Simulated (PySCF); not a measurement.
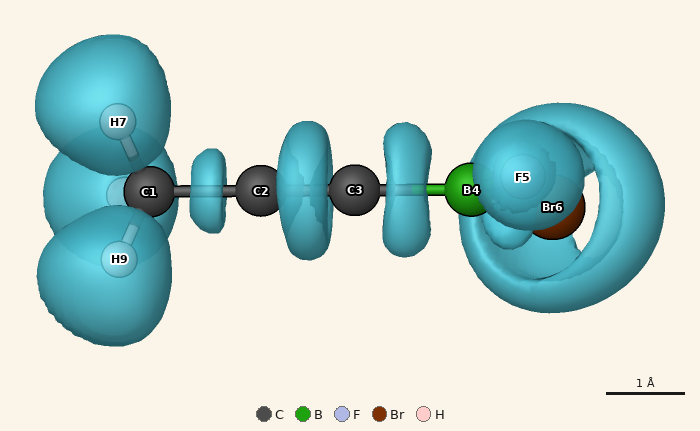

*C3H3BBrF (SMILES CC#CB(F)Br). Isosurface of the electron localisation function at 0.8 (cyan), seen from one side. Only the valence region is drawn (cores and ρ < 0.01 e/Å³ removed).*

Geometry: GFN2-xTB.

Level of theory: PySCF 2.14.0, wB97X-D/def2-SVPD, SCF density, gas phase.

```xyz
9

C     1.8933    0.0915    0.1480
C     0.4621   -0.0152    0.0671
C    -0.7417   -0.1087    0.0100
B    -2.2348   -0.1905   -0.1034
F    -2.9416   -1.0487    0.6064
Br   -3.2080    0.9262   -1.2731
H     2.3467   -0.8858   -0.0155
H     2.2615    0.7895   -0.6029
H     2.1761    0.4477    1.1383
```

Question: What do the ELF domains correspond to?

Answer: The surface consists of one region between bonded B–Br atoms (shared pairs), one region between bonded B–C atoms (shared pairs), two regions between bonded C–C atoms (shared pairs), three regions around hydrogen nuclei, one region on F in which the atom's valence shell and bonds are merged and one ring or bowl of non-bonding electrons around Br.

Values along some short contacts:
C–C (1.21 Å): the ELF peaks at about 0.85 between the atoms: a short, multiple covalent bond. B–F (1.32 Å): the ELF peaks at about 0.85 between the atoms; a shared but strongly polarised pair.

Time and hardware: the TDDFT wB97X-D/def2-SVPD run behind this (9 atoms in its input) needed 45 s of wall time on one thread of Arm Neoverse N1, with a peak memory of 0.7 GiB. The host was shared with other jobs, which can slow a run.
